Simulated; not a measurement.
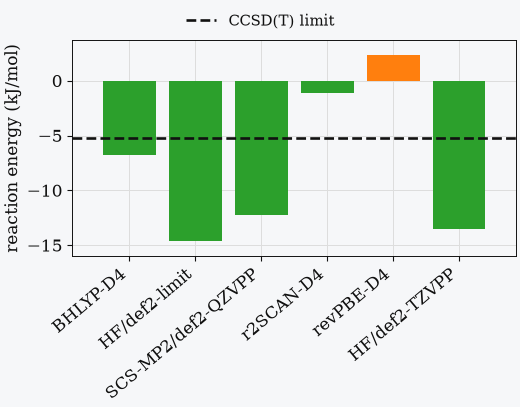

Electronic reaction energy of BSnH₅O ([BH2][SnH2][OH]) + NH₃ (N) → SnNH₅O ([NH2][SnH2][OH]) + BH₃ (B) (SMILES in brackets) at several levels (functionals in def2-TZVPP unless a basis is named), isolated molecules at PBE0-D4 triple-zeta geometries, minima by their frequencies, no zero-point or thermal terms. The line is frozen-core CCSD(T) at the basis limit (MP2 extrapolated from triple and quadruple zeta, plus CCSD(T) less MP2 in a smaller set). The distance of SCS-MP2/def2-QZVPP to the limit includes basis error. Core potentials past Kr.

Q: What range do the values span, the line included?

A: From −14.7 kJ/mol (HF/def2-limit) to 2.3 kJ/mol (revPBE-D4).

Q: Give the values.

A:
```csv
level,kJ/mol,less CCSD(T) limit
BHLYP-D4,−6.8,−1.5
HF/def2-limit,−14.7,−9.4
SCS-MP2/def2-QZVPP,−12.3,−7.0
r2SCAN-D4,−1.1,4.1
revPBE-D4,2.3,7.6
HF/def2-TZVPP,−13.5,−8.2
CCSD(T) limit,−5.3,0.0
```

Note: outer-core shells are correlated without core-valence functions, which makes the correlated values less sure; spin-orbit coupling is left out, and with Sn it can shift these values.
